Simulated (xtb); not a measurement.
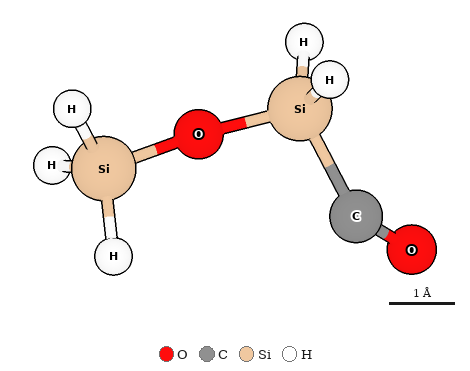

*The structure (ball-and-stick view, seen at a tilt).*

Bond lengths as drawn: C–O 1.18 Å, C–Si 1.88 Å, H–Si 1.46 Å and O–Si 1.62 Å.

**Run report: CH$_{5}$O$_{2}$Si$_{2}$, frequency calculation (part 1 of 2)**

The run: frequency calculation of CH$_{5}$O$_{2}$Si$_{2}$, multiplicity 2, SMILES O=[C][SiH2]O[SiH3]. Method and program: GFN2-xTB (xtb 6.7.1 later snapshot).

The geometry was optimised with GFN2-xTB.

Input file (mol.xyz)
```
10

O      2.42080300    -2.37111700     0.13787800
C      1.71922000    -1.45642800     0.37098100
Si     1.30719000     0.25454100    -0.30136400
O     -0.30764400     0.28575700    -0.28247300
Si    -1.86353300     0.35703800     0.17013200
H      1.86428500     1.11759100     0.73863300
H      1.64242800     0.67377400    -1.66058800
H     -2.06855400    -0.62359100     1.23306200
H     -2.10091400     1.72218500     0.63579800
H     -2.61328200     0.04025000    -1.04205900
```

File xtb.inp
```
$chrg 0
$spin 1
$hess
   sccacc=0.05
$end
```

Run on 1 thread of Arm Neoverse V2, 24 GiB of memory available, shared host.

Command:
```bash
xtb --gfn 2 --hess -I xtb.inp -- mol.xyz | tee out.txt
```

The program's output
```
* xtb version 6.7.1
   ID    Z sym.   atoms
    1    8 O      1, 4
    2    6 C      2
    3   14 Si     3, 5
    4    1 H      6-10

           -------------------------------------------------
          |                Calculation Setup                |
           -------------------------------------------------

          program call               : xtb --gfn 2 --hess -I xtb.inp -- mol.xyz
          coordinate file            : mol.xyz
          omp threads                :                     1

           -------------------------------------------------
          |                 G F N 2 - x T B                 |
           -------------------------------------------------

      * Hamiltonian:
        H0-scaling (s, p, d)           1.850000    2.230000    2.230000
        zeta-weighting                 0.500000
      * Dispersion:
        s8                             2.700000
        a1                             0.520000
        a2                             5.000000
        s9                             5.000000
      * Repulsion:
        kExp                           1.500000    1.000000
        rExp                           1.000000
      * Coulomb:
        alpha                          2.000000
        third order                    shell-resolved
        anisotropic                    true
        a3                             3.000000
        a5                             4.000000
        cn-shift                       1.200000
        cn-exp                         4.000000
        max-rad                        5.000000

          ...................................................
          :                      SETUP                      :
          :.................................................:
          :  # basis functions                  37          :
          :  # atomic orbitals                  35          :
          :  # shells                           17          :
          :  # electrons                        29          :
          :  max. iterations                   250          :
          :  Hamiltonian                  GFN2-xTB          :
          :  restarted?                      false          :
          :  GBSA solvation                  false          :
          :  PC potential                    false          :
          :  electronic temp.          300.0000000     K    :
          :  accuracy                    1.0000000          :
          :  -> integral cutoff          0.2500000E+02      :
          :  -> integral neglect         0.1000000E-07      :
          :  -> SCF convergence          0.1000000E-05 Eh   :
          :  -> wf. convergence          0.1000000E-03 e    :
          :  Broyden damping             0.4000000          :
          :  net charge                          0          :
          :  unpaired electrons                  1          :
          ...................................................

 iter      E             dE          RMSdq      gap      omega  full diag
   1    -16.3576932 -0.163577E+02  0.939E+00    0.75       0.0  T
   2    -16.4332355 -0.755423E-01  0.533E+00    0.69       1.0  T
   3    -16.4373956 -0.416017E-02  0.240E+00    0.66       1.0  T
   4    -16.4379596 -0.563986E-03  0.122E+00    0.63       1.0  T
   5    -16.4369487  0.101088E-02  0.607E-01    0.67       1.0  T
   6    -16.4392240 -0.227529E-02  0.126E-01    0.64       1.0  T
   7    -16.4392360 -0.119963E-04  0.762E-02    0.64       1.0  T
   8    -16.4392506 -0.145742E-04  0.209E-02    0.64       1.5  T
   9    -16.4392515 -0.903492E-06  0.108E-02    0.64       2.9  T
  10    -16.4392517 -0.235392E-06  0.673E-03    0.64       4.7  T
  11    -16.4392519 -0.166929E-06  0.165E-03    0.64      19.2  T
  12    -16.4392519 -0.447520E-08  0.837E-04    0.64      37.8  T
  13    -16.4392519 -0.209014E-08  0.338E-04    0.64      93.5  T

   *** convergence criteria satisfied after 13 iterations ***

         #    Occupation            Energy/Eh            Energy/eV
      -------------------------------------------------------------
         1        2.0000           -0.7778368             -21.1660
       ...           ...                  ...                  ...
         9        2.0000           -0.4968224             -13.5192
        10        2.0000           -0.4952381             -13.4761
        11        2.0000           -0.4565880             -12.4244
        12        2.0000           -0.4340926             -11.8123
        13        2.0000           -0.4214655             -11.4687
        14        2.0000           -0.4178202             -11.3695
        15        1.0000           -0.3069613              -8.3528 (HOMO)
        16        0.0000           -0.2833348              -7.7099 (LUMO)
        17                         -0.1973839              -5.3711
        18                         -0.1790239              -4.8715
        19                         -0.1727768              -4.7015
        20                         -0.1587439              -4.3196
       ...                                ...                  ...
        35                          0.9141260              24.8746
      -------------------------------------------------------------
                  HL-Gap            0.0236265 Eh            0.6429 eV
             Fermi-level           -0.3287694 Eh           -8.9463 eV

 SCC (total)                   0 d,  0 h,  0 min,  0.005 sec
 SCC setup                      ...        0 min,  0.000 sec (  1.037%)
 Dispersion                     ...        0 min,  0.000 sec (  0.657%)
 classical contributions        ...        0 min,  0.000 sec (  0.106%)
 integral evaluation            ...        0 min,  0.001 sec ( 12.685%)
 iterations                     ...        0 min,  0.003 sec ( 61.195%)
 molecular gradient             ...        0 min,  0.001 sec ( 22.735%)
 printout                       ...        0 min,  0.000 sec (  1.406%)

         :::::::::::::::::::::::::::::::::::::::::::::::::::::
         ::                     SUMMARY                     ::
         :::::::::::::::::::::::::::::::::::::::::::::::::::::
         :: total energy             -16.302761126688 Eh    ::
         :: gradient norm              0.000052219100 Eh/a0 ::
         :: HOMO-LUMO gap              0.642909305426 eV    ::
         ::.................................................::
         :: SCC energy               -16.439244204346 Eh    ::
         :: -> isotropic ES            0.053122327305 Eh    ::
         :: -> anisotropic ES          0.002015616262 Eh    ::
         :: -> anisotropic XC          0.000522257718 Eh    ::
         :: -> dispersion             -0.006324728537 Eh    ::
         :: repulsion energy           0.136483077658 Eh    ::
         :: add. restraining           0.000000000000 Eh    ::
         :: total charge               0.000000000000 e     ::
         :::::::::::::::::::::::::::::::::::::::::::::::::::::

           -------------------------------------------------
          |                Numerical Hessian                |
           -------------------------------------------------
step length          :   0.00500
SCC accuracy         :   0.05000
Hessian scale factor :   1.00000
frozen atoms in %    :   0.00000    0
RMS gradient         :   0.00005
estimated CPU  time      0.00 min

writing file <hessian>, containing the non-mass-weighted Hessian matrix in atomic units (Eₕ/Bohr²).

 projected vibrational frequencies (cm⁻¹)
eigval :       -0.00    -0.00    -0.00     0.00     0.00     0.00
eigval :        1.50    36.87    68.72   102.70   225.45   283.31
eigval :      459.13   547.83   576.91   598.19   607.64   610.66
eigval :      739.71   768.80   777.64   780.36   820.02  1113.83
eigval :     1945.24  2234.93  2258.88  2264.84  2272.27  2288.20
           -------------------------------------------------
          |                Property Printout                |
           -------------------------------------------------

    * Orbital Energies and Occupations

         #    Occupation            Energy/Eh            Energy/eV
      -------------------------------------------------------------
         1        2.0000           -0.7778368             -21.1660
       ...           ...                  ...                  ...
         3        2.0000           -0.7364338             -20.0394
         4        2.0000           -0.6157176             -16.7545
         5        2.0000           -0.5903697             -16.0648
         6        2.0000           -0.5595402             -15.2259
         7        2.0000           -0.5551806             -15.1072
         8        2.0000           -0.5008619             -13.6291
         9        2.0000           -0.4968220             -13.5192
        10        2.0000           -0.4952376             -13.4761
        11        2.0000           -0.4565886             -12.4244
        12        2.0000           -0.4340935             -11.8123
        13        2.0000           -0.4214660             -11.4687
        14        2.0000           -0.4178205             -11.3695
        15        1.0000           -0.3069620              -8.3529 (HOMO)
        16        0.0000           -0.2833353              -7.7099 (LUMO)
        17                         -0.1973863              -5.3712
        18                         -0.1790258              -4.8715
        19                         -0.1727790              -4.7016
        20                         -0.1587455              -4.3197
        21                         -0.1421330              -3.8676
        22                         -0.1224144              -3.3311
        23                         -0.0655444              -1.7836
        24                         -0.0555907              -1.5127
        25                          0.0518049               1.4097
        26                          0.0848933               2.3101
       ...                                ...                  ...
        35                          0.9141250              24.8746
      -------------------------------------------------------------
                  HL-Gap            0.0236268 Eh            0.6429 eV
             Fermi-level           -0.3287700 Eh           -8.9463 eV

     #   Z          covCN         q      C6AA      α(0)
     1   8          0.856    -0.208    18.190     5.718
     2   6          1.733     0.062    29.738     8.823
     3  14          3.533     0.479   100.007    19.289
     4   8          1.540    -0.445    21.817     6.301
     5  14          3.574     0.514    98.173    19.055
     6   1          0.919    -0.080     4.904     3.464
     7   1          0.919    -0.050     4.102     3.168
     8   1          0.919    -0.091     5.255     3.585
     9   1          0.919    -0.094     5.364     3.622
    10   1          0.919    -0.088     5.171     3.557

 Mol. C6AA /au·bohr⁶  :       2019.109840
 Mol. C8AA /au·bohr⁸  :      74947.045113
 Mol. α(0) /au        :         76.581591
```

Run time: the xtb run behind this (10 atoms in its input) took 0.26 s on one thread of Arm Neoverse V2. The machine was shared, so the time is rough.
